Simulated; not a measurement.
## Run report: Ge2H5F, geometry relaxation

The run: geometry relaxation of Ge2H5F. Method and program: RHF/def2-SVP.

It belongs to a series of runs on one base structure; here: start relaxed. Figures and captions count atoms from 1; the log counts them from 0 in places.

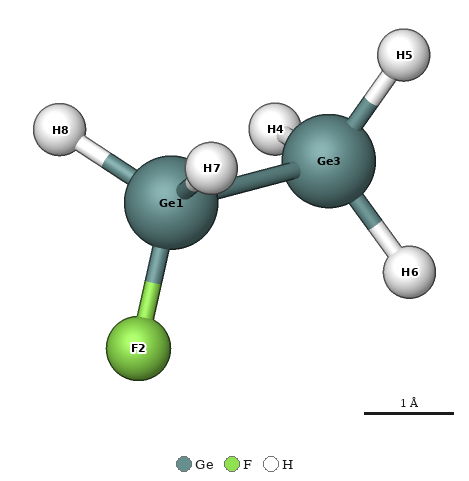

Fig. 1: The starting structure (ball-and-stick view, seen at a tilt; atoms are numbered from 1 in the order of the input). Sticks mark near contacts. Bond lengths as drawn: F–Ge 1.68 Å, Ge–Ge 2.40 Å and Ge–H 1.55 Å.

### The input
```yaml
crystal:
  periodic: [false, false, false]
  atoms:
    - { symbol: Ge, position_ang: [0.0, 0.0, 0.0] }
    - { symbol: F, position_ang: [0.0, 0.0, 1.68] }
    - { symbol: Ge, position_ang: [2.2632, 0.0, -0.7992] }
    - { symbol: H, position_ang: [2.7487, -1.4611, -0.9782] }
    - { symbol: H, position_ang: [2.3309, 0.7367, -2.1612] }
    - { symbol: H, position_ang: [3.1736, 0.7244, 0.225] }
    - { symbol: H, position_ang: [-0.73, 1.2648, -0.5162] }
    - { symbol: H, position_ang: [-0.73, -1.2648, -0.5162] }
basis:
  gaussian: { orbitals: def2-SVP }
hamiltonian:
  xc: hf
relax:
  f_tol: 0.02
  max_steps: 40
```

Command:
```bash
dft run input.yaml --threads 1 --pin off --max-ram 2048MiB --backend cpu --events-out ev --progress --plain --runs-dir out
```

### Log
```
The last accepted step is kept in [file] (removed where the run ends without a failure and the disk answers)
Engine: dft, aarch64-unknown-linux-gnu
Functional definition: HF
  exchange = exact_x
  correlation = 0
1094 factors; integrals over basis functions are off by at most 3.4e-4 eV
mean field evaluation 1: about -115714.5437 eV, gradient 2.7e1 eV
mean field evaluation 2: about -115714.5729 eV, gradient 2.7e1 eV
mean field evaluation 4: about -115716.3502 eV, gradient 2.2e0 eV
mean field evaluation 8: about -115716.3761 eV, gradient 1.1e-1 eV
mean field -115716.37617305 eV, -4252.4983889828 hartree, gradient 1.3e-5 eV, S^2 0.000000; 0 other end points of the search recorded, 0 dependent functions left out
the calculation of the forces begins
reference -115716.37617305 eV, -4252.4983889828 hartree; 39, 39 occupied and 64, 64 virtual orbitals, 1094 factors
relax step   1: F+E_penalty+E_count = -115716.37617305 eV  Δ(F+E_penalty+E_count) = +0.000e0 eV  max|allowed force component| = 2.379e0 eV/Å  Δτ_max = 0.0000 Å  (35 SCF iters, accepted)
these checks for a lower state are left out or cut short: starts, cluster_reference, orbital_swaps, neighbouring_geometries, increment
1094 factors; integrals over basis functions are off by at most 3.4e-4 eV
mean field evaluation 16: about -115716.4522 eV, gradient 2.6e-4 eV
mean field -115716.45217870 eV, -4252.5011821389 hartree, gradient 3.6e-5 eV, S^2 0.000000; 0 other end points of the search recorded, 0 dependent functions left out
the calculation of the forces begins
reference -115716.45217870 eV, -4252.5011821389 hartree; 39, 39 occupied and 64, 64 virtual orbitals, 1094 factors
relax step   2: F+E_penalty+E_count = -115716.45217870 eV  Δ(F+E_penalty+E_count) = -7.601e-2 eV  max|allowed force component| = 1.011e0 eV/Å  Δτ_max = 0.1405 Å  (30 SCF iters, accepted)
these checks for a lower state are left out or cut short: starts, cluster_reference, orbital_swaps, neighbouring_geometries, increment
1094 factors; integrals over basis functions are off by at most 3.5e-4 eV
mean field -115716.49004779 eV, -4252.5025738022 hartree, gradient 3.8e-5 eV, S^2 0.000000; 0 other end points of the search recorded, 0 dependent functions left out
the calculation of the forces begins
reference -115716.49004779 eV, -4252.5025738022 hartree; 39, 39 occupied and 64, 64 virtual orbitals, 1094 factors
relax step   3: F+E_penalty+E_count = -115716.49004779 eV  Δ(F+E_penalty+E_count) = -3.787e-2 eV  max|allowed force component| = 3.609e-1 eV/Å  Δτ_max = 0.0609 Å  (32 SCF iters, accepted)
these checks for a lower state are left out or cut short: starts, cluster_reference, orbital_swaps, neighbouring_geometries, increment
1094 factors; integrals over basis functions are off by at most 3.5e-4 eV
mean field evaluation 32: about -115716.5001 eV, gradient 2.3e-5 eV
mean field -115716.50005625 eV, -4252.5029416064 hartree, gradient 3.9e-5 eV, S^2 0.000000; 0 other end points of the search recorded, 0 dependent functions left out
the calculation of the forces begins
reference -115716.50005625 eV, -4252.5029416064 hartree; 39, 39 occupied and 64, 64 virtual orbitals, 1094 factors
relax step   4: F+E_penalty+E_count = -115716.50005625 eV  Δ(F+E_penalty+E_count) = -1.001e-2 eV  max|allowed force component| = 8.827e-2 eV/Å  Δτ_max = 0.0991 Å  (30 SCF iters, accepted)
these checks for a lower state are left out or cut short: starts, cluster_reference, orbital_swaps, neighbouring_geometries, increment
1094 factors; integrals over basis functions are off by at most 3.6e-4 eV
mean field -115716.50140711 eV, -4252.5029912494 hartree, gradient 4.2e-5 eV, S^2 0.000000; 0 other end points of the search recorded, 0 dependent functions left out
the calculation of the forces begins
reference -115716.50140711 eV, -4252.5029912494 hartree; 39, 39 occupied and 64, 64 virtual orbitals, 1094 factors
relax step   5: F+E_penalty+E_count = -115716.50140711 eV  Δ(F+E_penalty+E_count) = -1.351e-3 eV  max|allowed force component| = 4.363e-1 eV/Å  Δτ_max = 0.1328 Å  (30 SCF iters, accepted)
these checks for a lower state are left out or cut short: starts, cluster_reference, orbital_swaps, neighbouring_geometries, increment
1094 factors; integrals over basis functions are off by at most 3.5e-4 eV
mean field -115716.50725534 eV, -4252.5032061681 hartree, gradient 4.0e-5 eV, S^2 0.000000; 0 other end points of the search recorded, 0 dependent functions left out
the calculation of the forces begins
reference -115716.50725534 eV, -4252.5032061681 hartree; 39, 39 occupied and 64, 64 virtual orbitals, 1094 factors
relax step   6: F+E_penalty+E_count = -115716.50725534 eV  Δ(F+E_penalty+E_count) = -5.848e-3 eV  max|allowed force component| = 7.765e-2 eV/Å  Δτ_max = 0.0602 Å  (32 SCF iters, accepted)
these checks for a lower state are left out or cut short: starts, cluster_reference, orbital_swaps, neighbouring_geometries, increment
1094 factors; integrals over basis functions are off by at most 3.5e-4 eV
mean field -115716.50922345 eV, -4252.5032784949 hartree, gradient 4.0e-5 eV, S^2 0.000000; 0 other end points of the search recorded, 0 dependent functions left out
the calculation of the forces begins
reference -115716.50922345 eV, -4252.5032784949 hartree; 39, 39 occupied and 64, 64 virtual orbitals, 1094 factors
relax step   7: F+E_penalty+E_count = -115716.50922345 eV  Δ(F+E_penalty+E_count) = -1.968e-3 eV  max|allowed force component| = 1.856e-2 eV/Å  Δτ_max = 0.0361 Å  (32 SCF iters, accepted)
these checks for a lower state are left out or cut short: starts, cluster_reference, orbital_swaps, neighbouring_geometries, increment
1094 factors; integrals over basis functions are off by at most 3.5e-4 eV
mean field -115716.50973950 eV, -4252.5032974590 hartree, gradient 4.0e-5 eV, S^2 0.000000; 0 other end points of the search recorded, 0 dependent functions left out
the calculation of the forces begins
reference -115716.50973950 eV, -4252.5032974590 hartree; 39, 39 occupied and 64, 64 virtual orbitals, 1094 factors
relax step   8: F+E_penalty+E_count = -115716.50973950 eV  Δ(F+E_penalty+E_count) = -5.160e-4 eV  max|allowed force component| = 2.085e-2 eV/Å  Δτ_max = 0.0280 Å  (32 SCF iters, accepted)
these checks for a lower state are left out or cut short: starts, cluster_reference, orbital_swaps, neighbouring_geometries, increment
1094 factors; integrals over basis functions are off by at most 3.5e-4 eV
mean field evaluation 64: about -115716.5097 eV, gradient 4.5e-1 eV
mean field -115716.51003610 eV, -4252.5033083592 hartree, gradient 4.0e-5 eV, S^2 0.000000; 0 other end points of the search recorded, 0 dependent functions left out
the calculation of the forces begins
reference -115716.51003610 eV, -4252.5033083592 hartree; 39, 39 occupied and 64, 64 virtual orbitals, 1094 factors
relax step   9: F+E_penalty+E_count = -115716.51003610 eV  Δ(F+E_penalty+E_count) = -2.966e-4 eV  max|allowed force component| = 3.754e-2 eV/Å  Δτ_max = 0.0391 Å  (32 SCF iters, accepted)
these checks for a lower state are left out or cut short: starts, cluster_reference, orbital_swaps, neighbouring_geometries, increment
1094 factors; integrals over basis functions are off by at most 3.5e-4 eV
mean field -115716.51012441 eV, -4252.5033116045 hartree, gradient 4.0e-5 eV, S^2 0.000000; 0 other end points of the search recorded, 0 dependent functions left out
the calculation of the forces begins
reference -115716.51012441 eV, -4252.5033116045 hartree; 39, 39 occupied and 64, 64 virtual orbitals, 1094 factors
relax step  10: F+E_penalty+E_count = -115716.51012441 eV  Δ(F+E_penalty+E_count) = -8.831e-5 eV  max|allowed force component| = 2.277e-2 eV/Å  Δτ_max = 0.0076 Å  (33 SCF iters, accepted)
these checks for a lower state are left out or cut short: starts, cluster_reference, orbital_swaps, neighbouring_geometries, increment
1094 factors; integrals over basis functions are off by at most 3.5e-4 eV
mean field -115716.51017716 eV, -4252.5033135428 hartree, gradient 4.0e-5 eV, S^2 0.000000; 0 other end points of the search recorded, 0 dependent functions left out
the calculation of the forces begins
reference -115716.51017716 eV, -4252.5033135428 hartree; 39, 39 occupied and 64, 64 virtual orbitals, 1094 factors
relax step  11: F+E_penalty+E_count = -115716.51017716 eV  Δ(F+E_penalty+E_count) = -5.274e-5 eV  max|allowed force component| = 3.020e-3 eV/Å  Δτ_max = 0.0075 Å  (32 SCF iters, accepted)
```

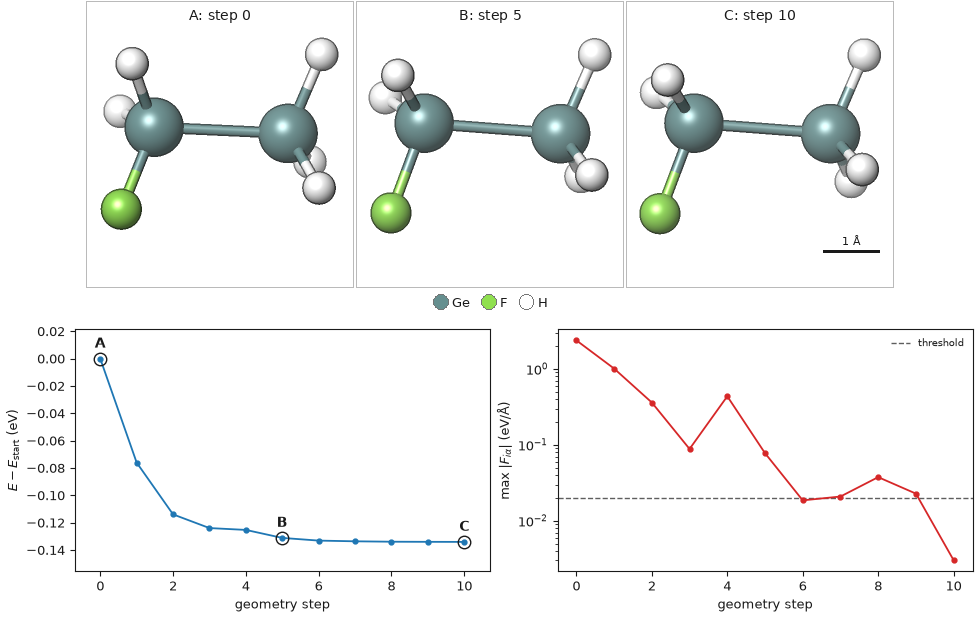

Fig. 2: Frames of the relaxation (ball-and-stick view, seen at a tilt) above the curves, on which the letters mark them (the first geometry is step 0 here and step 1 in the log).

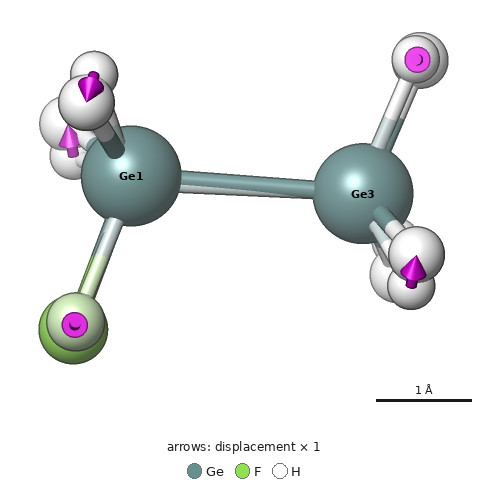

Fig. 3: Start (faint) and end (solid) with the displacements as pink arrows, at true length (ball-and-stick view, seen at a tilt). The two geometries are laid on each other by the best rigid fit. The energy falls by 0.134 eV in 10 geometry steps. The largest force component goes from 2.4 to 0.003 eV/Å. The largest moves after the best rigid fit, 0.40 Å, are those of F2, H4 and H7. By element the largest moves are H 0.40 Å, F 0.40 Å, Ge 0.07 Å. Among the contacts that change: Ge1–F2 1.680 → 1.738 Å, Ge1–Ge3 2.400 → 2.453 Å, Ge1–H7 1.549 → 1.531 Å, Ge3–H5 1.550 → 1.535 Å. Among the angles that change: Ge3–Ge1–H7 109.5° → 113.7°, F2–Ge1–H7 109.5° → 105.8°, F2–Ge1–Ge3 109.4° → 106.6°. (Atoms are counted from 1 in the order of the input.)

```
1094 factors; integrals over basis functions are off by at most 3.5e-4 eV
mean field -115716.51017716 eV, -4252.5033135428 hartree, gradient 4.0e-5 eV, S^2 0.000000; 1 other end points of the search recorded, 0 dependent functions left out
the calculation of the forces begins
reference -115716.51017716 eV, -4252.5033135428 hartree; 39, 39 occupied and 64, 64 virtual orbitals, 1094 factors
Total energy: -115716.51017716 eV, -4252.5033135428 hartree
Atom 0 at    -0.028013     0.021338    -0.062027 Å, force     0.000597    -0.001783    -0.001898 eV/Å
Atom 1 at    -0.011334    -0.394490     1.625623 Å, force     0.001169    -0.000452     0.002162 eV/Å
Atom 2 at     2.307099     0.003809    -0.812521 Å, force     0.001302     0.001279    -0.000077 eV/Å
Atom 3 at     2.904843    -1.392887    -0.615694 Å, force    -0.001106    -0.002747     0.000855 eV/Å
Atom 4 at     2.360476     0.370653    -2.302192 Å, force    -0.002075    -0.000114    -0.002252 eV/Å
Atom 5 at     3.116676     1.028961    -0.012226 Å, force    -0.000763     0.001830     0.002459 eV/Å
Atom 6 at    -0.691515     1.398546    -0.144710 Å, force     0.000275     0.003020    -0.000132 eV/Å
Atom 7 at    -0.901832    -1.035928    -0.742253 Å, force     0.000600    -0.001033    -0.001118 eV/Å
Dipole moment:     0.072379     0.112540    -0.483951 e Å
```

### Trajectory as extended XYZ (Å, eV, eV/Å), 11 frames, from step=1 to step=11
```
8
Properties=species:S:1:pos:R:3:forces:R:3 step=1 energy=-115716.37617
Ge    0.0000    0.0000    0.0000   -0.5837   0.0207  -2.3788
F     0.0000    0.0000    1.6800   -0.1290  -0.0160   1.8188
Ge    2.2632    0.0000   -0.7992    0.8867  -0.0195  -0.0718
H     2.7487   -1.4611   -0.9782   -0.0266   0.2931   0.0027
H     2.3309    0.7367   -2.1612   -0.0064  -0.1562   0.2338
H     3.1736    0.7244    0.2250   -0.1149  -0.1353  -0.2560
H    -0.7300    1.2648   -0.5162   -0.0101  -0.2168   0.3334
H    -0.7300   -1.2648   -0.5162   -0.0160   0.2300   0.3179
8
Properties=species:S:1:pos:R:3:forces:R:3 step=2 energy=-115716.45218
Ge   -0.0361    0.0065   -0.0565   -0.1954  -0.0298  -0.8491
F    -0.0464   -0.0145    1.6511    0.0472  -0.0048   1.0106
Ge    2.3331   -0.0059   -0.7850   -0.0340   0.0296  -0.1782
H     2.8521   -1.4365   -0.9876   -0.1035  -0.0082   0.0694
H     2.3816    0.7044   -2.1456    0.0157   0.0177  -0.0277
H     3.2796    0.7245    0.1775   -0.1899  -0.0025   0.0528
H    -0.8534    1.2518   -0.4503    0.2529  -0.0273  -0.0221
H    -0.8541   -1.2304   -0.4697    0.2070   0.0254  -0.0556
8
Properties=species:S:1:pos:R:3:forces:R:3 step=3 energy=-115716.49005
Ge   -0.0237    0.0013   -0.0427   -0.1530   0.0108  -0.3609
F    -0.0519   -0.0137    1.6851    0.0447  -0.0128   0.2580
Ge    2.3148   -0.0023   -0.8038    0.0682  -0.0048  -0.0075
H     2.8137   -1.4426   -0.9846   -0.0270   0.0196   0.0269
H     2.3780    0.7114   -2.1628   -0.0080  -0.0098   0.0111
H     3.2253    0.7293    0.1901   -0.0697  -0.0057  -0.0082
H    -0.7947    1.2618   -0.4636    0.0794  -0.0393   0.0485
H    -0.8052   -1.2452   -0.4839    0.0654   0.0420   0.0320
8
Properties=species:S:1:pos:R:3:forces:R:3 step=4 energy=-115716.50006
Ge   -0.0304    0.0063   -0.0563    0.0883  -0.0084  -0.0068
F    -0.0223   -0.1080    1.6779   -0.0051  -0.0088  -0.0134
Ge    2.3113   -0.0031   -0.8059   -0.0407   0.0041  -0.0162
H     2.8343   -1.4413   -0.8919    0.0024  -0.0001   0.0215
H     2.3684    0.6298   -2.2035    0.0167  -0.0037  -0.0098
H     3.1841    0.8103    0.1542   -0.0183   0.0028   0.0041
H    -0.7618    1.3084   -0.3886   -0.0183   0.0170   0.0172
H    -0.8273   -1.2024   -0.5519   -0.0249  -0.0030   0.0034
8
Properties=species:S:1:pos:R:3:forces:R:3 step=5 energy=-115716.50141
Ge   -0.0315    0.0134   -0.0672    0.0704  -0.0266   0.3910
F     0.0012   -0.2383    1.6677   -0.0262   0.0610  -0.4363
Ge    2.3076   -0.0025   -0.8138    0.0457  -0.0101  -0.0409
H     2.8668   -1.4368   -0.7676   -0.0382   0.1467   0.0086
H     2.3704    0.5184   -2.2646    0.0134  -0.0494   0.1289
H     3.1328    0.9185    0.0998   -0.0350  -0.0755  -0.0853
H    -0.7263    1.3641   -0.2823    0.0012  -0.0732   0.0239
H    -0.8645   -1.1369   -0.6380   -0.0314   0.0272   0.0101
8
Properties=species:S:1:pos:R:3:forces:R:3 step=6 energy=-115716.50726
Ge   -0.0256    0.0097   -0.0680   -0.0777   0.0631  -0.0069
F     0.0053   -0.2884    1.6424   -0.0022  -0.0216   0.0658
Ge    2.3072    0.0065   -0.8099    0.0240  -0.0323  -0.0402
H     2.8658   -1.4153   -0.7114    0.0355  -0.0236  -0.0035
H     2.3709    0.4756   -2.2693    0.0038  -0.0042  -0.0193
H     3.1433    0.9508    0.0582   -0.0244   0.0105   0.0172
H    -0.7186    1.3636   -0.2418   -0.0031   0.0195   0.0036
H    -0.8920   -1.1024   -0.6661    0.0441  -0.0114  -0.0167
8
Properties=species:S:1:pos:R:3:forces:R:3 step=7 energy=-115716.50922
Ge   -0.0282    0.0193   -0.0618   -0.0007  -0.0186  -0.0142
F    -0.0050   -0.3156    1.6437    0.0019   0.0016  -0.0028
Ge    2.3066   -0.0001   -0.8146    0.0020   0.0071   0.0099
H     2.8883   -1.4126   -0.6919   -0.0110   0.0041   0.0077
H     2.3688    0.4424   -2.2834   -0.0033   0.0013   0.0021
H     3.1235    0.9708    0.0434    0.0123   0.0058  -0.0078
H    -0.7144    1.3801   -0.2114    0.0096  -0.0031   0.0058
H    -0.8832   -1.0843   -0.6901   -0.0109   0.0018  -0.0007
8
Properties=species:S:1:pos:R:3:forces:R:3 step=8 energy=-115716.50974
Ge   -0.0286    0.0190   -0.0625   -0.0021  -0.0033  -0.0089
F    -0.0054   -0.3425    1.6379   -0.0037   0.0016  -0.0089
Ge    2.3066    0.0017   -0.8137    0.0078   0.0024   0.0054
H     2.8919   -1.4075   -0.6646   -0.0073   0.0175  -0.0011
H     2.3648    0.4202   -2.2902    0.0004  -0.0070   0.0113
H     3.1223    0.9916    0.0252   -0.0026  -0.0075  -0.0116
H    -0.7049    1.3879   -0.1898    0.0059  -0.0209   0.0056
H    -0.8904   -1.0705   -0.7082    0.0017   0.0172   0.0080
8
Properties=species:S:1:pos:R:3:forces:R:3 step=9 energy=-115716.51004
Ge   -0.0275    0.0203   -0.0619   -0.0375   0.0050  -0.0169
F    -0.0095   -0.3804    1.6295   -0.0004  -0.0006  -0.0021
Ge    2.3071    0.0036   -0.8123    0.0263   0.0006  -0.0052
H     2.9012   -1.3980   -0.6290   -0.0082   0.0217  -0.0011
H     2.3608    0.3842   -2.2997   -0.0009  -0.0051   0.0200
H     3.1197    1.0201   -0.0012   -0.0151  -0.0182  -0.0147
H    -0.6956    1.3965   -0.1574    0.0143  -0.0278   0.0037
H    -0.8998   -1.0463   -0.7340    0.0216   0.0244   0.0163
8
Properties=species:S:1:pos:R:3:forces:R:3 step=10 energy=-115716.51012
Ge   -0.0276    0.0208   -0.0619   -0.0205   0.0031  -0.0228
F    -0.0097   -0.3873    1.6273   -0.0013  -0.0028   0.0095
Ge    2.3069    0.0038   -0.8125    0.0131   0.0018  -0.0001
H     2.9020   -1.3957   -0.6218   -0.0029   0.0112  -0.0024
H     2.3599    0.3778   -2.3012    0.0009  -0.0037   0.0106
H     3.1178    1.0245   -0.0062   -0.0077  -0.0100  -0.0090
H    -0.6929    1.3981   -0.1511    0.0062  -0.0183   0.0021
H    -0.8999   -1.0420   -0.7385    0.0124   0.0187   0.0120
8
Properties=species:S:1:pos:R:3:forces:R:3 step=11 energy=-115716.51018
Ge   -0.0280    0.0213   -0.0620    0.0006  -0.0018  -0.0019
F    -0.0113   -0.3945    1.6256    0.0012  -0.0005   0.0022
Ge    2.3071    0.0038   -0.8125    0.0013   0.0013  -0.0001
H     2.9048   -1.3929   -0.6157   -0.0011  -0.0027   0.0009
H     2.3605    0.3707   -2.3022   -0.0021  -0.0001  -0.0023
H     3.1167    1.0290   -0.0122   -0.0008   0.0018   0.0025
H    -0.6915    1.3985   -0.1447    0.0003   0.0030  -0.0001
H    -0.9018   -1.0359   -0.7423    0.0006  -0.0010  -0.0011
```

### Results in brief

```json
{"quantity": "outcome", "value": "converged"}
{"quantity": "total energy", "value": "−115716.5102 eV"}
{"quantity": "mean-field energy", "value": "−115716.5102 eV"}
{"quantity": "largest force (length of the vector) at the end", "value": "0.003 eV/Å"}
{"quantity": "hardware", "value": "1 thread of Arm Neoverse V1, 24 GiB of memory available, shared host"}
{"quantity": "wall time", "value": "38 s"}
{"quantity": "peak memory", "value": "0.23 GiB"}
```
